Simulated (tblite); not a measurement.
**Run report: SiH₂Br₂, geometry relaxation**

SiH₂Br₂ (dibromosilane), SMILES Br[SiH2]Br, computed with GFN2-xTB geometry optimisation, gas phase (tblite 0.8.0).

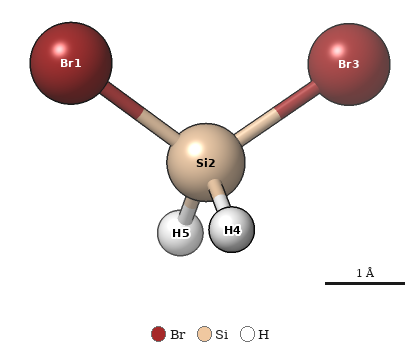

**Figure 1.** The input geometry (ball-and-stick view, seen at a tilt; atoms are numbered from 1 in the order of the input).

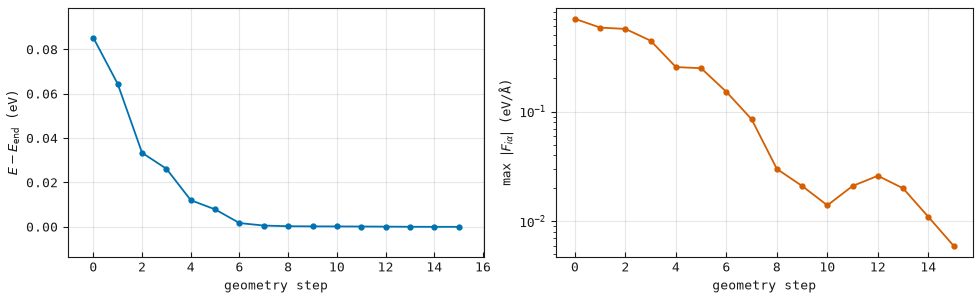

**Figure 2.** Progress of the relaxation, step by step (steps are counted from 0).

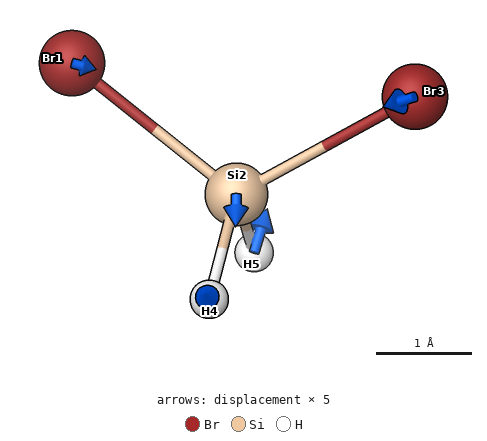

**Figure 3.** The starting structure with the displacements as blue arrows, magnified 5 times (ball-and-stick view, seen at a tilt). The two geometries are laid on each other by the best rigid fit. The largest move after the best rigid fit is that of H5, 0.10 Å. By element the largest moves are H 0.10 Å, Br 0.09 Å, Si 0.07 Å. Among the contacts that change: Si2–Br3 2.264 → 2.209 Å, Si2–H4 1.474 → 1.446 Å, Si2–H5 1.458 → 1.446 Å, Br1–Si2 2.214 → 2.208 Å. Among the angles that change: H4–Si2–H5 106.2° → 116.7°, Br1–Si2–H5 111.7° → 107.9°, Br1–Si2–Br3 111.3° → 107.9°. The energy falls by 0.085 eV in 15 geometry steps. The largest force component goes from 0.7 to 0.006 eV/Å. (Atoms are counted from 1 in the order of the input.)

The input and output of the run follow.

## Input file
```
{"job": {"kind": "relax", "xc": "GFN2-xTB", "basis": "xTB"}, "charge": 0, "multiplicity": 1}
Br    -1.810700     1.134600    -0.049700
Si    -0.009400    -0.153400    -0.034000
Br     1.885700     1.084300    -0.053900
H     -0.012000    -0.929600     1.219300
H     -0.036300    -1.130200    -1.116100
```

The first line tells a small driver script what to run in tblite; the rest is the geometry in Å.

Run as:
```bash
OMP_NUM_THREADS=1 python <driver script> task.json out
```

## The program's output
```
step      E/eV     max force
  0    -299.49378    0.795
  1    -299.51459    0.661
  2    -299.54566    0.580
  3    -299.55287    0.448
  4    -299.56704    0.357
  5    -299.57118    0.350
  6    -299.57735    0.196
  7    -299.57848    0.098
  8    -299.57878    0.036
  9    -299.57884    0.021
 10    -299.57887    0.021
 11    -299.57891    0.029
 12    -299.57896    0.037
 13    -299.57902    0.031
 14    -299.57905    0.014
 15    -299.57905    0.006
```

## Trajectory as extended XYZ (Å, eV, eV/Å), 16 frames, from step=0 to step=15
```
5
Properties=species:S:1:pos:R:3:forces:R:3 step=0 energy=-299.49378
Br   -1.8107    1.1346   -0.0497    0.2470  -0.0750  -0.0650
Si   -0.0094   -0.1534   -0.0340    0.4060  -0.4080   0.4590
Br    1.8857    1.0843   -0.0539   -0.6980  -0.3740  -0.0670
H    -0.0120   -0.9296    1.2193    0.0130   0.4390  -0.2370
H    -0.0363   -1.1302   -1.1161    0.0310   0.4190  -0.0900
5
Properties=species:S:1:pos:R:3:forces:R:3 step=1 energy=-299.51459
Br   -1.8072    1.1335   -0.0506    0.2770  -0.1030  -0.0580
Si   -0.0036   -0.1592   -0.0275    0.2520  -0.2560   0.2490
Br    1.8757    1.0790   -0.0548   -0.5810  -0.3090  -0.0620
H    -0.0118   -0.9234    1.2159    0.0170   0.2940  -0.0280
H    -0.0359   -1.1242   -1.1174    0.0350   0.3740  -0.1020
5
Properties=species:S:1:pos:R:3:forces:R:3 step=2 energy=-299.54566
Br   -1.7907    1.1275   -0.0542    0.2700  -0.1210  -0.0390
Si    0.0126   -0.1757   -0.0110   -0.2360   0.0660  -0.3030
Br    1.8399    1.0600   -0.0586   -0.0890  -0.0100  -0.0550
H    -0.0108   -0.9047    1.2128    0.0140  -0.1320   0.5650
H    -0.0338   -1.1014   -1.1234    0.0410   0.1960  -0.1690
5
Properties=species:S:1:pos:R:3:forces:R:3 step=3 energy=-299.55287
Br   -1.7851    1.1252   -0.0552    0.2030  -0.0780  -0.0390
Si    0.0119   -0.1774   -0.0124   -0.2340  -0.0140  -0.1400
Br    1.8339    1.0573   -0.0598   -0.0200   0.0330  -0.0550
H    -0.0105   -0.9037    1.2195    0.0140  -0.0800   0.4410
H    -0.0330   -1.0957   -1.1265    0.0360   0.1380  -0.2060
5
Properties=species:S:1:pos:R:3:forces:R:3 step=4 energy=-299.56704
Br   -1.7647    1.1176   -0.0594   -0.0630   0.0890  -0.0370
Si    0.0057   -0.1869   -0.0130   -0.1080  -0.2370   0.2440
Br    1.8153    1.0502   -0.0651    0.1400   0.1240  -0.0500
H    -0.0092   -0.8993    1.2451    0.0090   0.0350   0.0970
H    -0.0297   -1.0758   -1.1421    0.0210  -0.0110  -0.2540
5
Properties=species:S:1:pos:R:3:forces:R:3 step=5 energy=-299.57118
Br   -1.7590    1.1165   -0.0613   -0.1270   0.1220  -0.0320
Si    0.0021   -0.1935   -0.0100   -0.0140  -0.2460   0.2480
Br    1.8111    1.0496   -0.0676    0.1210   0.1010  -0.0420
H    -0.0087   -0.8976    1.2555    0.0040   0.0420   0.0310
H    -0.0283   -1.0693   -1.1509    0.0160  -0.0190  -0.2040
5
Properties=species:S:1:pos:R:3:forces:R:3 step=6 energy=-299.57735
Br   -1.7512    1.1171   -0.0656   -0.1510   0.1070  -0.0160
Si   -0.0035   -0.2107   -0.0003    0.1080  -0.1370   0.0890
Br    1.8049    1.0499   -0.0732    0.0420   0.0200  -0.0210
H    -0.0076   -0.8938    1.2760   -0.0050   0.0060  -0.0110
H    -0.0253   -1.0569   -1.1712    0.0070   0.0040  -0.0410
5
Properties=species:S:1:pos:R:3:forces:R:3 step=7 energy=-299.57848
Br   -1.7525    1.1192   -0.0668   -0.0850   0.0480  -0.0090
Si   -0.0031   -0.2163    0.0029    0.0800  -0.0370   0.0060
Br    1.8050    1.0507   -0.0747    0.0060  -0.0120  -0.0140
H    -0.0075   -0.8933    1.2802   -0.0060  -0.0160   0.0120
H    -0.0246   -1.0546   -1.1760    0.0050   0.0160   0.0060
5
Properties=species:S:1:pos:R:3:forces:R:3 step=8 energy=-299.57878
Br   -1.7549    1.1207   -0.0670   -0.0290   0.0050  -0.0060
Si   -0.0016   -0.2177    0.0035    0.0300   0.0160  -0.0110
Br    1.8059    1.0510   -0.0751   -0.0020  -0.0190  -0.0120
H    -0.0076   -0.8938    1.2807   -0.0050  -0.0190   0.0200
H    -0.0245   -1.0545   -1.1765    0.0060   0.0170   0.0090
5
Properties=species:S:1:pos:R:3:forces:R:3 step=9 energy=-299.57884
Br   -1.7560    1.1211   -0.0671   -0.0090  -0.0090  -0.0050
Si   -0.0008   -0.2176    0.0035    0.0040   0.0210  -0.0010
Br    1.8062    1.0508   -0.0753    0.0030  -0.0140  -0.0120
H    -0.0077   -0.8942    1.2809   -0.0040  -0.0130   0.0120
H    -0.0244   -1.0544   -1.1763    0.0060   0.0160   0.0050
5
Properties=species:S:1:pos:R:3:forces:R:3 step=10 energy=-299.57887
Br   -1.7567    1.1211   -0.0673    0.0000  -0.0140  -0.0040
Si   -0.0003   -0.2172    0.0035   -0.0120   0.0140   0.0110
Br    1.8063    1.0504   -0.0757    0.0100  -0.0080  -0.0110
H    -0.0079   -0.8947    1.2812   -0.0040  -0.0060   0.0000
H    -0.0242   -1.0540   -1.1761    0.0060   0.0140   0.0030
5
Properties=species:S:1:pos:R:3:forces:R:3 step=11 energy=-299.57891
Br   -1.7574    1.1209   -0.0676    0.0040  -0.0160  -0.0030
Si    0.0000   -0.2166    0.0039   -0.0210   0.0040   0.0200
Br    1.8066    1.0498   -0.0763    0.0150  -0.0030  -0.0100
H    -0.0081   -0.8952    1.2817   -0.0030   0.0020  -0.0110
H    -0.0238   -1.0531   -1.1760    0.0060   0.0130   0.0030
5
Properties=species:S:1:pos:R:3:forces:R:3 step=12 energy=-299.57896
Br   -1.7584    1.1202   -0.0682    0.0060  -0.0130  -0.0010
Si    0.0000   -0.2157    0.0048   -0.0260  -0.0110   0.0240
Br    1.8074    1.0487   -0.0776    0.0180   0.0030  -0.0070
H    -0.0085   -0.8960    1.2823   -0.0020   0.0100  -0.0210
H    -0.0232   -1.0514   -1.1758    0.0040   0.0110   0.0040
5
Properties=species:S:1:pos:R:3:forces:R:3 step=13 energy=-299.57902
Br   -1.7596    1.1191   -0.0688    0.0030  -0.0080   0.0010
Si   -0.0003   -0.2149    0.0062   -0.0190  -0.0180   0.0170
Br    1.8085    1.0475   -0.0791    0.0150   0.0050  -0.0020
H    -0.0091   -0.8969    1.2828   -0.0020   0.0140  -0.0200
H    -0.0223   -1.0492   -1.1754    0.0020   0.0070   0.0040
5
Properties=species:S:1:pos:R:3:forces:R:3 step=14 energy=-299.57905
Br   -1.7602    1.1184   -0.0691   -0.0010  -0.0030   0.0030
Si   -0.0008   -0.2146    0.0071   -0.0060  -0.0110   0.0040
Br    1.8094    1.0468   -0.0801    0.0070   0.0020   0.0010
H    -0.0094   -0.8972    1.2827   -0.0020   0.0100  -0.0090
H    -0.0218   -1.0478   -1.1750    0.0010   0.0030   0.0020
5
Properties=species:S:1:pos:R:3:forces:R:3 step=15 energy=-299.57905
Br   -1.7602    1.1182   -0.0691   -0.0020  -0.0020   0.0030
Si   -0.0010   -0.2147    0.0073    0.0000  -0.0030  -0.0020
Br    1.8097    1.0468   -0.0801    0.0030  -0.0010   0.0010
H    -0.0095   -0.8970    1.2825   -0.0020   0.0060  -0.0010
H    -0.0217   -1.0476   -1.1749    0.0000   0.0010  -0.0010
```

## Key numbers

| quantity | value |
| --- | --- |
| outcome | converged |
| total energy | −299.5791 eV |
| hardware | 1 CPU thread, shared host |
| peak memory | 0.19 GiB |

The GFN2-xTB geometry optimisation behind this (5 atoms in its input) needed 0.05 s (wall time) on one thread of Arm Neoverse V2. The machine was shared with other jobs, which can slow a run.
